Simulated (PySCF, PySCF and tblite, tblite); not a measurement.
# C₃H₇BO₃Si: a path driven as rotation about a bond, and NMR exchange

How fast is rotation about a bond in C₃H₇BO₃Si (`OB(O)C1=COC[SiH2]1`), and when do the exchanging lines merge?

Computed with tblite 0.8.0 (tight binding) and PySCF 2.14.0 (DFT, with response routines of our own); each step states its level. Atoms count from 0 throughout.

## 1. The starting structure

15 atoms, charge 0, multiplicity 1; geometry from: force field or distance geometry start.

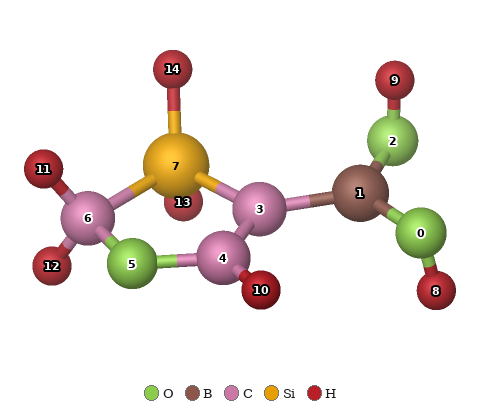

The starting geometry (oxygen green, boron brown, carbon pink, silicon amber, hydrogen red), atoms numbered.

## 2. GFN2-xTB relaxation, start minimum

What the job is given:

```
{"job": {"xc": "GFN2-xTB", "basis": "xTB", "kind": "relax"}, "charge": 0, "multiplicity": 1}
O     -2.666300    -1.300900     0.228800
B     -1.837700    -0.099100     0.212800
O     -2.433600     1.207600     0.411700
C     -0.285300    -0.221900     0.007700
C      0.364300    -1.373500    -0.151800
O      1.743900    -1.274500    -0.329800
C      2.318600     0.035400    -0.297300
Si     0.880100     1.174800    -0.012900
H     -2.696400    -1.584000     1.179800
H     -2.671300     1.514200    -0.502900
H     -0.136300    -2.334400    -0.175700
H      2.806600     0.254700    -1.260100
H      3.035500     0.112500     0.554600
H      0.947400     1.843700     1.284600
H      0.626200     2.053300    -1.171400
```

The run is started by

```console
OMP_NUM_THREADS=1 python ens_run.py task.json out
```

The driver reads the study from task.json and runs its stages one after another.

The program printed:

```text
step      E/eV     max force
  0    -684.49097    2.560
  1    -684.85094    1.414
  2    -684.98730    0.917
  3    -685.05112    0.620
  4    -685.09498    0.517
  5    -685.12199    0.443
  6    -685.13964    0.383
  7    -685.15625    0.389
  8    -685.16699    0.209
  9    -685.17516    0.270
 10    -685.18221    0.255
 11    -685.18890    0.221
 12    -685.19594    0.256
 13    -685.20524    0.300
 14    -685.21931    0.500
 15    -685.23689    0.641
 16    -685.26485    0.517
 17    -685.29804    0.641
 18    -685.32021    1.386
 19    -685.33108    2.019
 20    -685.41664    0.530
 21    -685.46570    0.571
 22    -685.53372    1.791
 23    -685.58742    0.567
 24    -685.61534    0.539
 25    -685.63845    1.689
 26    -685.69927    0.594
 27    -685.73262    0.589
 28    -685.78681    1.027
 29    -685.81555    0.534
 30    -685.85330    0.619
 31    -685.89923    1.344
 32    -685.92982    0.514
 33    -685.94032    0.299
 34    -685.95066    0.410
 35    -685.95918    0.347
 36    -685.97716    0.202
 37    -685.97974    0.151
 38    -685.98311    0.158
 39    -685.98556    0.174
 40    -685.99072    0.273
 41    -685.99616    0.252
 42    -686.00093    0.224
 43    -686.00403    0.192
 44    -686.00660    0.139
 45    -686.00862    0.148
 46    -686.01018    0.082
 47    -686.01122    0.084
 48    -686.01226    0.108
 49    -686.01395    0.166
 50    -686.01633    0.170
 51    -686.01885    0.131
 52    -686.02100    0.130
 53    -686.02279    0.107
 54    -686.02437    0.119
 55    -686.02553    0.074
 56    -686.02628    0.081
 57    -686.02692    0.081
 58    -686.02777    0.101
 59    -686.02880    0.102
 60    -686.02968    0.060
 61    -686.03022    0.081
 62    -686.03059    0.058
 63    -686.03097    0.058
 64    -686.03134    0.044
 65    -686.03160    0.038
 66    -686.03179    0.036
 67    -686.03198    0.037
 68    -686.03219    0.040
 69    -686.03239    0.049
 70    -686.03262    0.052
 71    -686.03297    0.061
 72    -686.03350    0.072
 73    -686.03406    0.061
 74    -686.03439    0.037
 75    -686.03455    0.026
 76    -686.03466    0.029
 77    -686.03479    0.032
 78    -686.03492    0.027
 79    -686.03500    0.022
 80    -686.03507    0.022
 81    -686.03517    0.030
 82    -686.03530    0.033
 83    -686.03543    0.027
 84    -686.03552    0.021
 85    -686.03559    0.021
 86    -686.03570    0.029
 87    -686.03587    0.036
 88    -686.03610    0.046
 89    -686.03632    0.043
 90    -686.03649    0.032
 91    -686.03663    0.035
 92    -686.03678    0.042
 93    -686.03699    0.042
 94    -686.03722    0.035
 95    -686.03746    0.037
 96    -686.03768    0.040
 97    -686.03792    0.043
 98    -686.03812    0.030
 99    -686.03826    0.025
100    -686.03836    0.027
101    -686.03850    0.035
102    -686.03871    0.052
103    -686.03901    0.063
104    -686.03930    0.056
105    -686.03952    0.038
106    -686.03964    0.029
107    -686.03972    0.019
108    -686.03978    0.017
109    -686.03983    0.015
110    -686.03986    0.012
111    -686.03988    0.011
112    -686.03989    0.008
113    -686.03991    0.009
114    -686.03992    0.008
115    -686.03994    0.009
116    -686.03996    0.011
117    -686.03999    0.012
118    -686.04003    0.015
119    -686.04009    0.015
120    -686.04015    0.015
121    -686.04020    0.023
122    -686.04025    0.030
123    -686.04032    0.032
124    -686.04040    0.030
125    -686.04048    0.024
126    -686.04056    0.027
127    -686.04065    0.025
128    -686.04076    0.019
129    -686.04085    0.028
130    -686.04090    0.015
131    -686.04092    0.017
132    -686.04094    0.011
133    -686.04096    0.008
134    -686.04098    0.008
135    -686.04100    0.009
136    -686.04101    0.009
137    -686.04103    0.009
138    -686.04104    0.009
139    -686.04105    0.007
140    -686.04105    0.004
141    -686.04105    0.004
142    -686.04106    0.003
```

Hardware: 1 thread of Intel Xeon at 2.50GHz, shared host.

The energy fell by 1.550 eV, and the atoms moved 0.43 Å (root mean square).

## 3. Relaxed scan, rotation

What the job is given:

```
{"job": {"xc": "GFN2-xTB", "basis": "xTB", "coordinate": [["t", [0, 1, 2, 9], 0.5], ["t", [3, 1, 2, 9], 0.5]], "kind": "drive"}, "charge": 0, "multiplicity": 1}
O     -2.758671    -1.017490     0.283672
B     -1.865379     0.011561     0.177113
O     -2.359105     1.273938     0.198751
C     -0.327953    -0.139675     0.032665
C      0.363510    -1.292756    -0.010348
O      1.694258    -1.342189    -0.137589
C      2.306631    -0.050483    -0.221392
Si     0.897306     1.266879    -0.113690
H     -2.390924    -1.897950     0.267403
H     -3.312538     1.308347     0.288463
H     -0.058596    -2.290140     0.050642
H      2.866358    -0.022922    -1.158114
H      3.031551     0.011688     0.592298
H      1.068338     2.118902     1.066398
H      0.840801     2.070278    -1.338184
```

The program printed:

```text
point  coordinate     E/eV
  0    104.400     -686.01166
  1    119.000     -685.93038
  2    133.800     -685.81468
  3    148.900     -685.69230
  4    164.200     -685.59058
  5    179.800     -685.53876
  6    195.300     -685.54820
  7    210.600     -685.60924
  8    225.600     -685.68985
  9    240.500     -685.76537
 10    255.200     -685.81753
 11    269.900     -685.83524
```

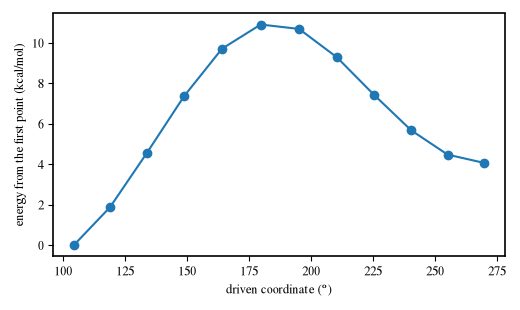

Energy along the scan.

## 4. Nudged elastic band, leg 1

Changed since step 3:

```diff
@@ -1,2 +1,2 @@
-{"job": {"xc": "GFN2-xTB", "basis": "xTB", "coordinate": [["t", [0, 1, 2, 9], 0.5], ["t", [3, 1, 2, 9], 0.5]], "kind": "drive"}, "charge": 0, "multiplicity": 1}
+{"job": {"xc": "GFN2-xTB", "basis": "xTB", "kind": "neb"}, "charge": 0, "multiplicity": 1}
 O     -2.758671    -1.017490     0.283672
```

The program printed:

```text
image   E - E0 / eV
  0       0.0000
  1       0.0402
  2       0.2827
  3       0.5046
  4       0.4104
  5       0.2540
  6       0.2052
```

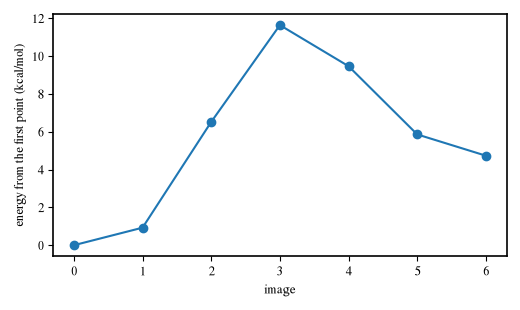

Energy along the band.

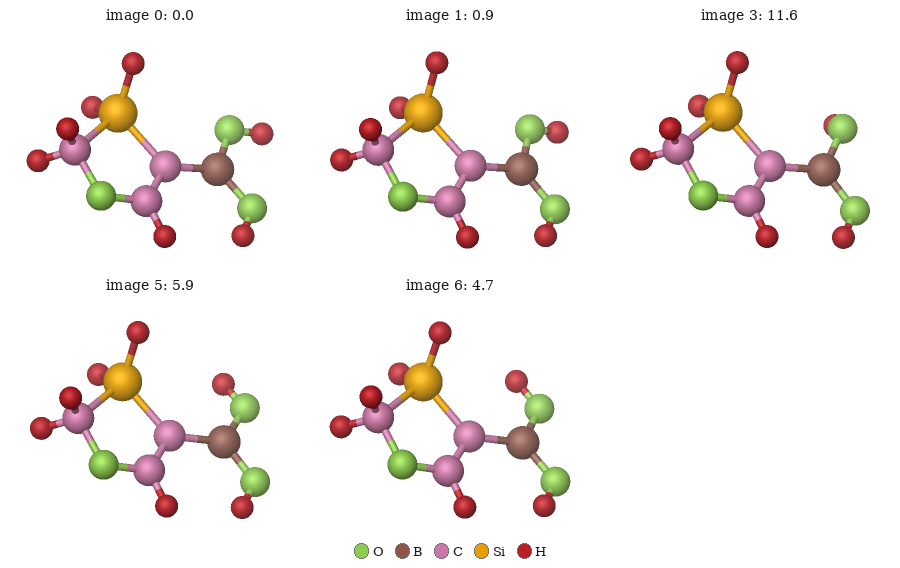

Images along the band, with energies in kcal/mol.

## 5. Saddle search, leg 1

What the job is given:

```
{"job": {"xc": "GFN2-xTB", "basis": "xTB", "kind": "saddle"}, "charge": 0, "multiplicity": 1}
O     -2.738268    -1.154916     0.215768
B     -1.933628    -0.074094     0.080865
O     -2.548509     1.147410    -0.076565
C     -0.378143    -0.163224     0.008382
C      0.341862    -1.301462     0.003352
O      1.675257    -1.327128    -0.084708
C      2.264129    -0.026138    -0.184100
Si     0.827640     1.261602    -0.138934
H     -2.311570    -2.009979     0.215131
H     -2.686677     1.701459     0.681893
H     -0.063795    -2.305413     0.066519
H      2.840928    -0.008072    -1.110374
H      2.970906     0.068173     0.642732
H      0.942044     2.127742     1.042798
H      0.797823     2.064038    -1.362761
```

The program printed:

```text
step      E/eV     max force
  0    -685.53641   0.0389
  1    -685.53904   0.0623
  2    -685.53972   0.0975
  3    -685.54033   0.0124
  4    -685.54044   0.0275
  5    -685.54046   0.0681
  6    -685.54054   0.0087
  7    -685.54054   0.0010
lowest wavenumbers (cm-1): -600.0 38.2 98.0 108.8 177.8 293.7
```

Hardware: 1 thread of Intel Xeon at 2.50GHz, shared host.

Point group C1; 1 imaginary mode, 600i cm⁻¹, carried by H9, O2. Steps downhill from it reached both ends.

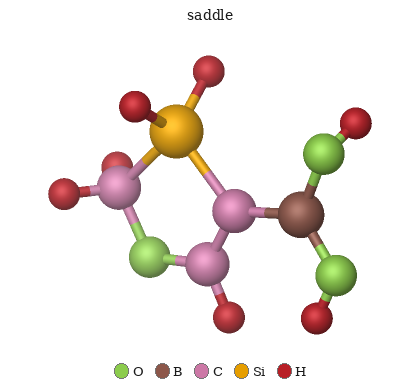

The saddle point.

## 6. Shieldings, start: PBE0/pcSseg-1

What the job is given:

```
{"job": {"kind": "nmr", "xc": "PBE0", "basis": "pcSseg-1", "pop": false}, "charge": 0, "multiplicity": 1}
O     -2.758671    -1.017490     0.283672
B     -1.865379     0.011561     0.177113
O     -2.359105     1.273938     0.198751
C     -0.327953    -0.139675     0.032665
C      0.363510    -1.292756    -0.010348
O      1.694258    -1.342189    -0.137589
C      2.306631    -0.050483    -0.221392
Si     0.897306     1.266879    -0.113690
H     -2.390924    -1.897950     0.267403
H     -3.312538     1.308347     0.288463
H     -0.058596    -2.290140     0.050642
H      2.866358    -0.022922    -1.158114
H      3.031551     0.011688     0.592298
H      1.068338     2.118902     1.066398
H      0.840801     2.070278    -1.338184
```

The program printed:

```text
coarse grid: 13568 points
cycle   1  E = -657.8120497773  dE =  1.261e+00  |g| = 9.689e-01  |ddm| = 3.526e+00
cycle   2  E = -657.6649217019  dE =  1.471e-01  |g| = 1.327e+00  |ddm| = 1.504e+00
cycle   3  E = -657.9842374323  dE = -3.193e-01  |g| = 9.590e-02  |ddm| = 9.201e-01
cycle   4  E = -657.9859290102  dE = -1.692e-03  |g| = 4.679e-02  |ddm| = 1.274e-01
cycle   5  E = -657.9864582315  dE = -5.292e-04  |g| = 1.230e-02  |ddm| = 5.252e-02
cycle   6  E = -657.9864799646  dE = -2.173e-05  |g| = 7.094e-03  |ddm| = 1.465e-02
cycle   7  E = -657.9864910100  dE = -1.105e-05  |g| = 9.604e-04  |ddm| = 5.922e-03
cycle   8  E = -657.9864911627  dE = -1.527e-07  |g| = 4.341e-04  |ddm| = 9.072e-04
final grid: 127992 points
cycle   9  E = -658.0616953109  dE = -3.217e-05  |g| = 1.185e-02  |ddm| = 2.471e-02
cycle  10  E = -658.0616537366  dE =  4.157e-05  |g| = 1.913e-02  |ddm| = 1.875e-02
cycle  11  E = -658.0617205850  dE = -6.685e-05  |g| = 2.058e-03  |ddm| = 1.261e-02
cycle  12  E = -658.0617215776  dE = -9.927e-07  |g| = 3.853e-04  |ddm| = 2.076e-03
cycle  13  E = -658.0617216091  dE = -3.152e-08  |g| = 1.292e-04  |ddm| = 4.542e-04
cycle  14  E = -658.0617216128  dE = -3.648e-09  |g| = 3.702e-05  |ddm| = 1.252e-04
cycle  15  E = -658.0617216131  dE = -2.792e-10  |g| = 9.530e-06  |ddm| = 3.026e-05
converged SCF energy = -658.0617216131

GIAO shielding tensors (ppm)
atom      isotropic    diamagn.    paramagn.     s11        s22        s33       span
  0 O      230.547     386.903    -156.356    128.856    278.316    284.470    155.614
  1 B       74.117     193.184    -119.067     62.066     68.319     91.965     29.899
  2 O      218.950     386.170    -167.219    134.824    259.167    262.860    128.036
  3 C       92.522     267.073    -174.551      7.784    103.610    166.171    158.387
  4 C        9.093     253.677    -244.584   -106.324     47.882     85.720    192.044
  5 O      152.533     396.497    -243.964     25.355    206.123    226.121    200.766
  6 C      128.150     252.183    -124.034     86.882    104.264    193.303    106.421
  7 Si     383.242     880.935    -497.693    350.264    370.488    428.974     78.710
  8 H       27.714      32.918      -5.204     20.739     25.581     36.823     16.084
  9 H       27.796      28.984      -1.188     21.636     23.659     38.093     16.457
 10 H       24.604      32.814      -8.210     21.751     24.042     28.019      6.268
 11 H       27.648      29.690      -2.042     23.115     26.577     33.252     10.138
 12 H       27.650      29.697      -2.048     23.110     26.578     33.261     10.151
 13 H       26.856      29.198      -2.342     23.611     24.704     32.253      8.642
 14 H       26.855      29.195      -2.340     23.605     24.706     32.253      8.648
```

It took 72 s on 1 thread of Intel Xeon at 2.50GHz, shared host; peak memory 0.82 GiB.

In short: HOMO -6.84 eV, LUMO -0.34 eV; dipole 0.86 D.

(Part 1 of 2 ends here.)
